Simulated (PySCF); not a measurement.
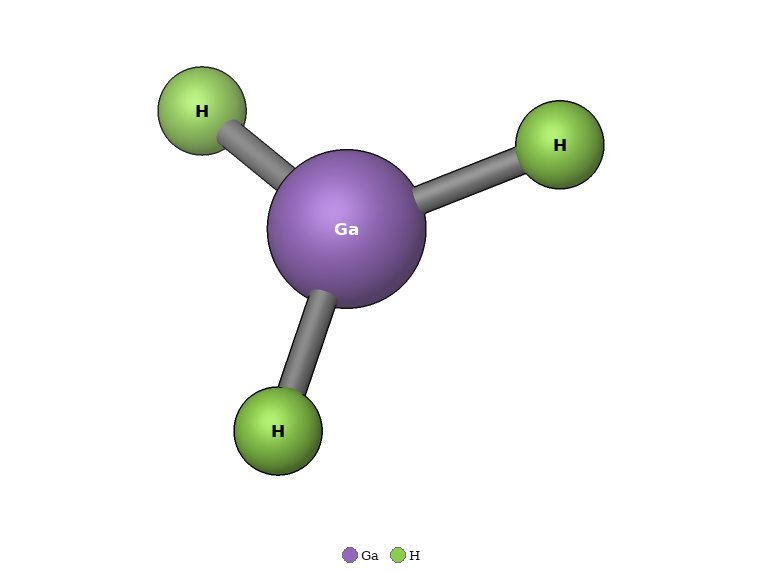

Computed geometry: PBE0-D4/def2-TZVP optimisation. No frequency run is at hand to confirm it as a minimum. Properties computed with CCSD(T)/CBS estimate, frozen core: MP2 correlation extrapolated from def2-TZVPP and def2-QZVPP, CCSD(T) minus MP2 from the smaller set (PySCF 2.14.0).

Q: Give the T1 diagnostic at this level.

A: 0.013.
